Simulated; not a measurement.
**CH$_{2}$BClSi: density, localisation and related maps**

Input

```
basis:
  gaussian:
    orbitals: def2-TZVPD
crystal:
  periodic: [false, false, false]
  atoms:
    - {symbol: C, position_ang: [-0.677068, -0.853274, -0.488937]}
    - {symbol: B, position_ang: [0.338362, -0.003776, 0.114675]}
    - {symbol: Cl, position_ang: [0.484834, 1.456559, 1.073681]}
    - {symbol: Si, position_ang: [0.724681, -1.784279, -1.026718]}
    - {symbol: H, position_ang: [-1.762452, -0.862462, -0.548312]}
    - {symbol: H, position_ang: [1.520098, -0.481558, -0.138583]}
hamiltonian:
  xc: {name: PBE0}
output: {forces: true, orbitals: {seedname: orbitals}}
```

Command:

```sh
dft run input.yaml --threads 1 --pin off --max-ram 2610MiB --events-out events.jsonl --progress --plain --runs-dir runs
```

Geometry: PBE0-D3(BJ)/def2-SVP.

Method: isolated molecule in a Gaussian basis; Kohn-Sham density functional theory, functional PBE0.

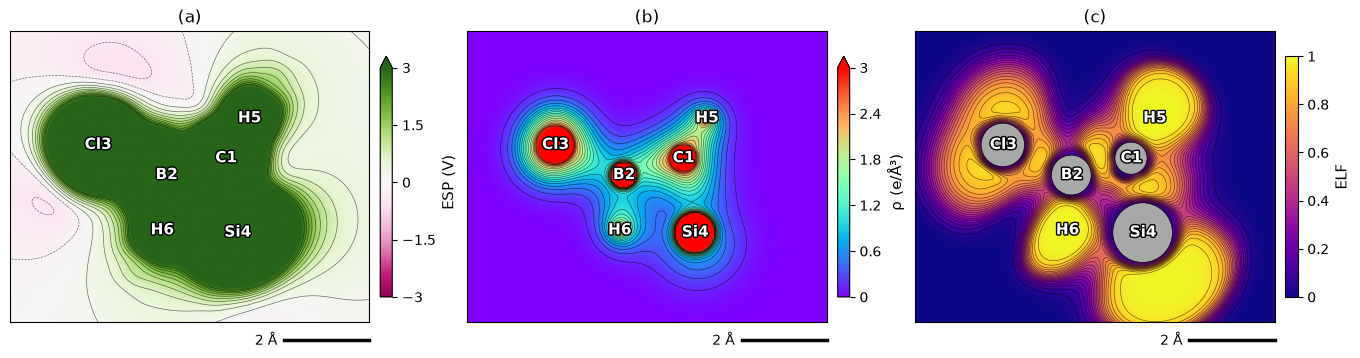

Figure 1. (a) molecular electrostatic potential; (b) electron density; (c) electron localisation function on the molecular plane. Grey discs cover the atomic cores in the ELF map.

**What do the fields say about this system?**

The section cuts through C, B, Cl, Si and H sites.
C–B (1.46 Å): the density is about 1.7 e/Å³ at the midpoint; the ELF peaks at about 0.90 between the atoms; localised, covalent bonding.
B–Cl (1.75 Å): ρ at the midpoint is about 1.3 e/Å³; the ELF peaks at about 0.90 between the atoms, as expected for a shared but strongly polarised pair.
C–Si (1.77 Å): ρ at the midpoint is about 1 e/Å³; the ELF peaks at about 0.90 between the atoms (localised, covalent bonding).
Si–B (2.15 Å): ρ at the midpoint is about 0.51 e/Å³; the ELF is about 0.35 at the midpoint.
C–H (1.09 Å): the density is about 2 e/Å³ at the midpoint; the ELF climbs to about 1 towards the hydrogen, as it does in any bond to H (a covalent bond by its length).
The ELF also peaks beside Si4 and Cl3, away from the bonds: lone-pair regions.
In this plane, outside the dense part of the molecule, the potential is most negative (−0.5 V) near Cl3.

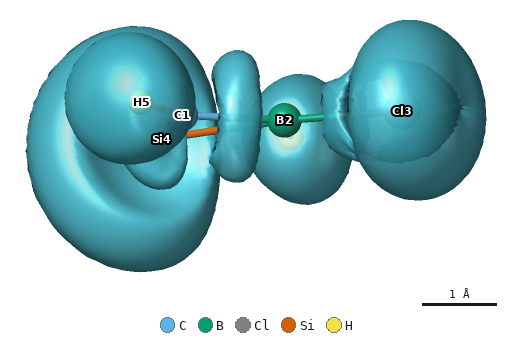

Figure 2. Isosurface of the ELF at 0.8 (cyan), seen from one side. Core shells and regions of very low density are left out.

**Where are the electrons localised?**

The ELF exceeds this value in one region between bonded B–C atoms (shared pairs), one region between bonded C–Si atoms (shared pairs), two regions around hydrogen nuclei, one region on Cl in which the atom's valence shell and bonds are merged and one lobe on Si, pointing away from the bonds (lone pairs).

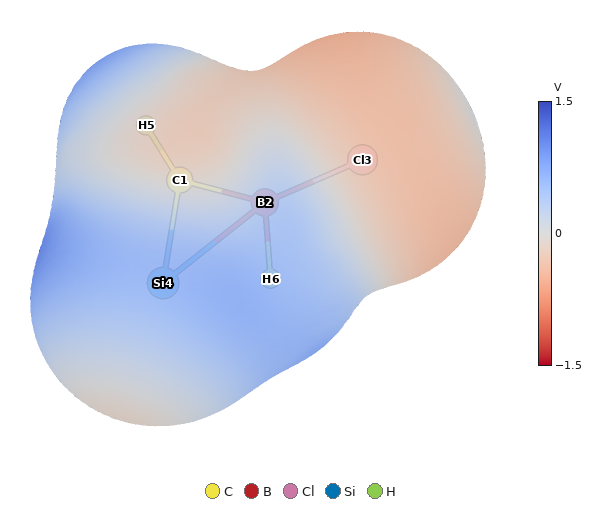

Figure 3. The molecular electrostatic potential painted on the density surface at 0.001 e/bohr³, seen at a tilt; the colour scale runs from red (negative) to blue (positive).

**Where is the surface potential most negative and most positive?**

The most negative region (about −0.5 V) lies over Cl3, the most positive (about +1.0 V) over Si4 and H5.

Run time: the run behind this (6 atoms in its input) took 6.9 s (wall time) on one thread of Arm Neoverse V2. The host was shared with other jobs. The program was a development build.
